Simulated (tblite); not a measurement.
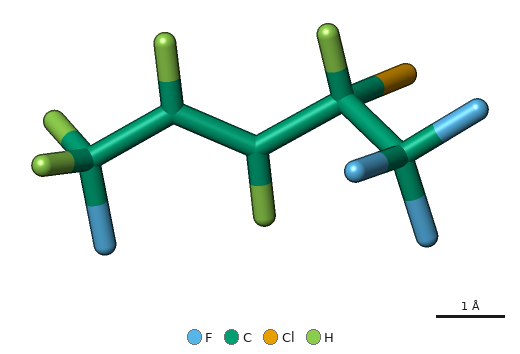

This is the input geometry for a relaxation of C₅H₅ClF₄. Style: stick. Shown at a tilt.

Computed with GFN2-xTB geometry optimisation, gas phase (tblite).

```xyz
15

F     2.6457   -0.7083   -1.1651
C     2.6030    0.2407   -0.1928
C     1.2423    0.3850    0.3956
C     0.1653   -0.3317    0.0087
C    -1.2266   -0.1941    0.5963
Cl   -1.5794   -1.6768    1.5414
C    -2.3048    0.0541   -0.4755
F    -3.5247    0.1872    0.0941
F    -2.0602    1.1970   -1.1500
F    -2.3792   -0.9486   -1.3763
H     2.9401    1.1803   -0.6191
H     3.3103   -0.0694    0.5969
H     1.1283    1.1466    1.1767
H     0.2924   -1.0982   -0.7605
H    -1.2571    0.6441    1.3077
```

**What does the optimiser find from here?**

Over 39 geometry steps the energy falls by 9.41 kJ/mol. The largest move after the best rigid fit is that of F10, 0.071 Å. Largest moves by element: F 0.071 Å, Cl 0.057 Å, H 0.054 Å, C 0.051 Å. Some distances before and after: C4–C5 1.517 → 1.490 Å, C3–C4 1.350 → 1.324 Å, C7–F10 1.350 → 1.332 Å, C7–F8 1.353 → 1.336 Å. Among the angles between lasting bonds that change: Cl6–C5–C7 111.2° → 107.4°, C4–C3–H13 119.3° → 121.7°, C4–C5–H15 110.2° → 112.4°.

Step by step:

| step | E − E(0), kJ/mol |
| --- | --- |
| 0 | 0.00 |
| 1 | -5.30 |
| 2 | -7.20 |
| 3 | -7.80 |
| 4 | -8.17 |
| 5 | -8.44 |
| 6 | -8.76 |
| 7 | -8.96 |
| 8 | -9.08 |
| 9 | -9.13 |
| 10 | -9.17 |
| 12 | -9.25 |
| 13 | -9.27 |
| 15 | -9.31 |
| 16 | -9.32 |
| 18 | -9.34 |
| 19 | -9.34 |
| 21 | -9.35 |
| 22 | -9.35 |
| 24 | -9.37 |
| 25 | -9.37 |
| 27 | -9.38 |
| 28 | -9.38 |
| 30 | -9.39 |
| 31 | -9.39 |
| 33 | -9.40 |
| 34 | -9.40 |
| 36 | -9.41 |
| 37 | -9.41 |
| 39 | -9.41 |

The structure at the end:

```xyz
15

F     2.6195   -0.7111   -1.1691
C     2.5739    0.2398   -0.1876
C     1.2078    0.3820    0.3963
C     0.1575   -0.3244    0.0087
C    -1.1944   -0.1769    0.6167
Cl   -1.6305   -1.6727    1.5165
C    -2.2608    0.0392   -0.4546
F    -3.4852    0.1727    0.0626
F    -2.0117    1.1702   -1.1375
F    -2.3130   -0.9468   -1.3493
H     2.9018    1.1848   -0.6394
H     3.2944   -0.0611    0.5839
H     1.1346    1.1249    1.1782
H     0.2474   -1.0695   -0.7692
H    -1.2458    0.6568    1.3220
```

The end point in the same view:

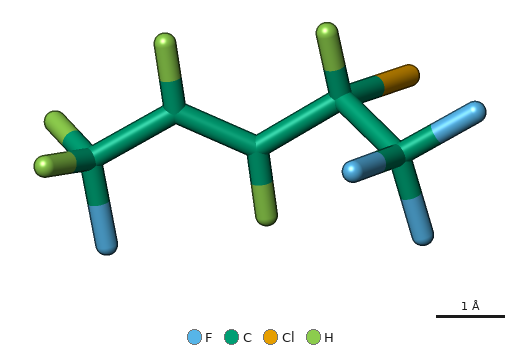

Time and hardware: the GFN2-xTB geometry optimisation behind this (15 atoms in its input) took 0.44 s (wall time) on one thread of Arm Neoverse N1, with a peak memory of 0.18 GiB. The host was shared, so the time is rough.
